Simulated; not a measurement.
# How the atoms sit in CaS

CaS, cubic, space group F4̄3m (No. 216), a = 6.228 Å. This is the relaxed structure, by PBEsol.

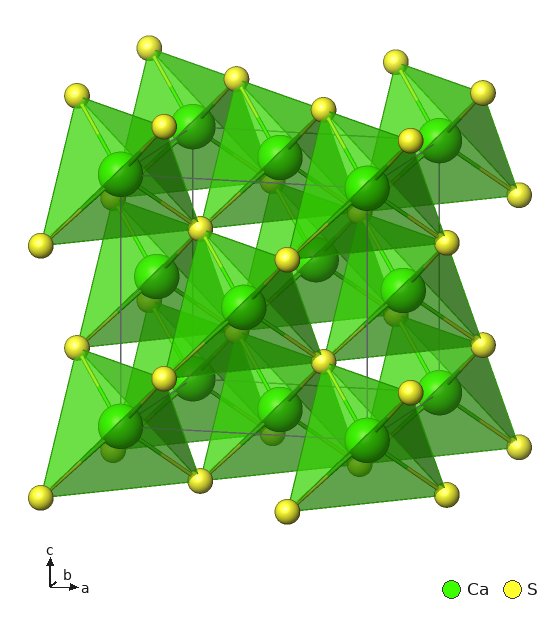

The Ca atoms sit inside the shaded polyhedra. Thin lines mark the conventional cell. Atoms beyond the cell are drawn where they complete the neighbours of those inside.

Around each Ca lie four S, at the corners of a regular tetrahedron, 2.70 Å away. The CaS₄ tetrahedra share corners with one another. Each S is bound to four Ca. The bonds link all atoms into one three-dimensional net.

With 4 formula units in a cell of 241.6 Å³ the density is 1.98 g/cm³. This arrangement was built for the calculation; it isn't taken from a measured crystal.

Cost of the run (cell relaxation, PBEsol, CaS, 2 atoms, k-mesh 8×8×8, cutoff 420 eV): 2.4 s of wall time on 4 threads of Arm Neoverse V2, shared host.
